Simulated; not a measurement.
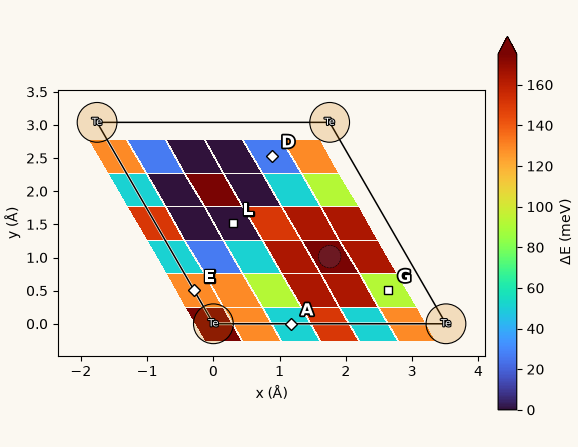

F on a two-dimensional sheet of Te₂W of the 1H type (12 atoms of substrate and one adsorbate in a 2 × 2 cell). 
- F is moved over the surface cell; relaxed at each place: the height of the adsorbate's atoms; substrate rigid; the origin of the map has the adsorbate above Te5.
- Places are given modulo a cell vector. The map is drawn in real space over the plane of the surface.
- Grid: 6 × 6 points; 10 points were computed and 26 follow by symmetry.
- Places are given in fractions of the 1 × 1 surface cell.
- Energies are in meV, from the lowest grid point.
- At some places the adsorbate sinks to or below the level of the top layer. The magnetic moment jumps between some neighbouring points.
- The calculation used DFT PBE+D3(BJ), scalar-relativistic, plane waves, PAW. Settings: cutoff 420 eV, k-mesh 6×6×1, gaussian smearing 0.05 eV, spin-polarised.

In the figure: one coloured cell a grid point, labelled circles for the atoms of the top layer and small ones for the second layer, the outline of one cell of the plane, one colour for all values above the top of the scale, lettered points.

Q: Is G the lowest point of the computed grid?

A: No. G lies 92 meV above the lowest grid point, which is at (1/6, 3/6) of the cell vectors [nearest 1 Te at 2.25 Å].

Q: Rank the lettered points by energy, lowest first.

A: L (0 meV), D (26 meV), A (51 meV), G (92 meV), E (129 meV).

PAW datasets: the set soft_1.

Cost: a run of the calculation behind this (13 atoms in its input) took 61 min of wall time on 4 threads of Arm Neoverse V2. The command was `dft run input.yaml --threads 4 --pin off --max-ram 12288MiB --backend cpu --events-out ev --progress --plain --runs-dir out`. The host was shared, and the program was a development build.
